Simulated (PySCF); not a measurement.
**One shape, several levels: C2H3IO (acetyl iodide)**

Aim: a comparison of 3 runs (HF/def2-SVP, B3LYP/def2-SVP, PBE0/def2-SVP) of C2H3IO (acetyl iodide). The job is set up through a Python script.

Program for the calculation: PySCF 2.14.0.

### 1 The molecule

C2H3IO: 7 atoms, total charge 0, spin state singlet. As SMILES, `CC(=O)I`. The shape is that of a PBE0-D4/def2-TZVP optimisation.

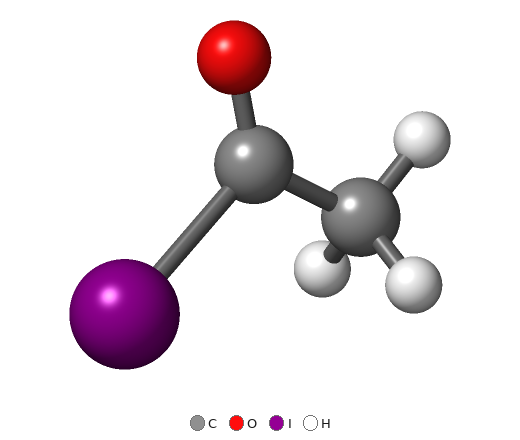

Viewed from a chosen angle; carbon grey, oxygen red, iodine purple, hydrogen white.

### 2 Energy and gradient at HF/def2-SVP (core potential) (run 1)

input.py

```python
from pyscf import gto, scf

molecule = gto.M(
    atom='''
C      0.524153     1.225506     0.314243
C     -0.054462    -1.517356     0.018897
O      1.064672    -3.247683     0.847032
I     -3.455610    -2.141853    -2.285038
H      2.213739     1.448286     1.472569
H      0.797880     2.063524    -1.549745
H     -1.090353     2.169613     1.182043
''',
    ecp={'I': 'def2-svp'},
    verbose=4,
    unit='bohr',
    max_memory=1860,
    basis='def2-svp',
)

myscf = scf.RHF(molecule)
myscf.conv_tol = 1e-10
myscf.kernel()
if not myscf.converged:
    myscf = myscf.newton().run(myscf.mo_coeff, myscf.mo_occ)

etot = myscf.e_tot
print(f'total energy: {etot:.8f} hartree')
grad = myscf.nuc_grad_method().kernel()
myscf.analyze()
```

Run with:

```bash
$ OMP_NUM_THREADS=1 python input.py
```

The log of the run:

```text
PySCF version 2.14.0

[... 95 lines left out ...]
MO #3   energy= -11.2767223993987  occ= 2
[... 15 lines left out ...]
MO #19  energy= -0.64579755160728  occ= 2
[... 15 lines left out ...]
MO #35  energy= 0.566563645346001  occ= 0
[... 15 lines left out ...]
MO #51  energy= 1.12240499238378   occ= 0
[... 15 lines left out ...]
MO #67  energy= 2.37629995861516   occ= 0
[... 15 lines left out ...]
MO #83  energy= 56.4630763362295   occ= 0
[... 93 lines left out ...]
Dipole moment(X, Y, Z, Debye):  0.44460,  2.95569,  0.19527
```

Wall time 14 s (1 thread of Intel Xeon at 2.50GHz (Skylake/Cascade Lake), shared host); peak memory 0.17 GiB.

### 3 Energy and forces at B3LYP/def2-SVP (core potential) (run 2)

start.xyz

```xyz
7
C2H3IO
C      0.277370     0.648510     0.166290
C     -0.028820    -0.802950     0.010000
O      0.563400    -1.718600     0.448230
I     -1.828630    -1.133420    -1.209190
H      1.171460     0.766400     0.779250
H      0.422220     1.091970    -0.820090
H     -0.576990     1.148110     0.625510
```

job.py

```python
from pyscf import gto, dft

molecule = gto.Mole()
molecule.atom = 'start.xyz'
molecule.ecp = {'I': 'def2-svp'}
molecule.basis = 'def2-svp'
molecule.verbose = 3
molecule.max_memory = 1860
molecule.build()

mf = dft.RKS(molecule)
mf.xc = 'b3lyp'
mf.conv_tol = 1e-10
mf.grids.level = 5
mf.kernel()
if not mf.converged:
    mf = mf.newton().run(mf.mo_coeff, mf.mo_occ)

energy = mf.e_tot
print(f'total energy: {energy:.8f} hartree')
grad = mf.nuc_grad_method().kernel()
dip = mf.dip_moment()
pop, q = mf.mulliken_pop()
```

Run with:

```bash
$ OMP_NUM_THREADS=1 python job.py
```

The log of the run:

```text
converged SCF energy = -450.923919395656
total energy: -450.92391940 hartree
[... 10 lines left out ...]
Dipole moment(X, Y, Z, Debye):  0.66684,  2.57701,  0.36055
[... 91 lines left out ...]
charge of    6H =      0.06410
```

Wall time 57 s (1 thread of Intel Xeon at 2.50GHz (Skylake/Cascade Lake), shared host); peak memory 0.81 GiB.

### 4 Energy and gradient at PBE0/def2-SVP (core potential) (run 3)

input.py

```python
import pyscf.grad
from pyscf import gto, dft

mol = gto.M(
    atom='''
C      0.277370     0.648510     0.166290
C     -0.028820    -0.802950     0.010000
O      0.563400    -1.718600     0.448230
I     -1.828630    -1.133420    -1.209190
H      1.171460     0.766400     0.779250
H      0.422220     1.091970    -0.820090
H     -0.576990     1.148110     0.625510
''',
    charge=0,
    verbose=3,
    ecp={'I': 'def2-svp'},
    basis='def2-svp',
    max_memory=1860,
)

calc0 = dft.RKS(mol, xc='pbe0')
calc0.conv_tol = 1e-10
calc0.grids.level = 5
calc0.kernel()
if not calc0.converged:
    calc0 = calc0.newton().run(calc0.mo_coeff, calc0.mo_occ)

e_tot = calc0.e_tot
print(f'total energy: {e_tot:.8f} hartree')
grad = calc0.Gradients().kernel()
calc0.analyze()
```

Run with:

```bash
$ OMP_NUM_THREADS=1 python input.py
```

The log of the run:

```text
converged SCF energy = -450.668481678792
[... 24 lines left out ...]
MO #13  energy= -1.12781966486419  occ= 2
[... 13 lines left out ...]
MO #27  energy= 0.070461898744071  occ= 0
[... 13 lines left out ...]
MO #41  energy= 0.540064523395195  occ= 0
[... 13 lines left out ...]
MO #55  energy= 1.19290585383705   occ= 0
[... 13 lines left out ...]
MO #69  energy= 2.35698810220459   occ= 0
[... 13 lines left out ...]
MO #83  energy= 55.8804442396951   occ= 0
[... 8 lines left out ...]
Dipole moment(X, Y, Z, Debye):  0.69526,  2.64501,  0.37743
```

Run time: 51 s. Hardware: 1 thread of Intel Xeon at 2.50GHz (Skylake/Cascade Lake), shared host; peak memory 0.81 GiB.

### 5 The series

| run | level | integration grid | energy (Eh) | dipole moment (D) | HOMO energy (eV) | LUMO energy (eV) | wall time |
| --- | --- | --- | --- | --- | --- | --- | --- |
| 1 | HF/def2-SVP (core potential) | – | -448.874291 | 3.00 | -10.16 | 2.62 | 14 s |
| 2 | B3LYP/def2-SVP (core potential) | 5 | -450.923919 | 2.69 | -7.12 | -1.30 | 57 s |
| 3 | PBE0/def2-SVP (core potential) | 5 | -450.668482 | 2.76 | -7.43 | -1.11 | 51 s |

### 6 What came out

```
                       quantity          value
            run 3: total energy  -450.66848 Eh
           run 3: dipole moment         2.76 D
             run 3: HOMO energy       -7.43 eV
             run 3: LUMO energy       -1.11 eV
           run 3: HOMO–LUMO gap        6.31 eV
run 3: largest force on an atom     0.294 eV/Å
```

In words: The dipole moment (its size) runs from 2.69 D (B3LYP/def2-SVP) to 3.00 D (HF/def2-SVP). The HOMO–LUMO gap runs from 5.82 eV (B3LYP/def2-SVP) to 12.78 eV (HF/def2-SVP). Exact exchange widens orbital gaps. Totals of different functionals can't be ranked against each other. All runs together took 2 min, the longest 57 s.
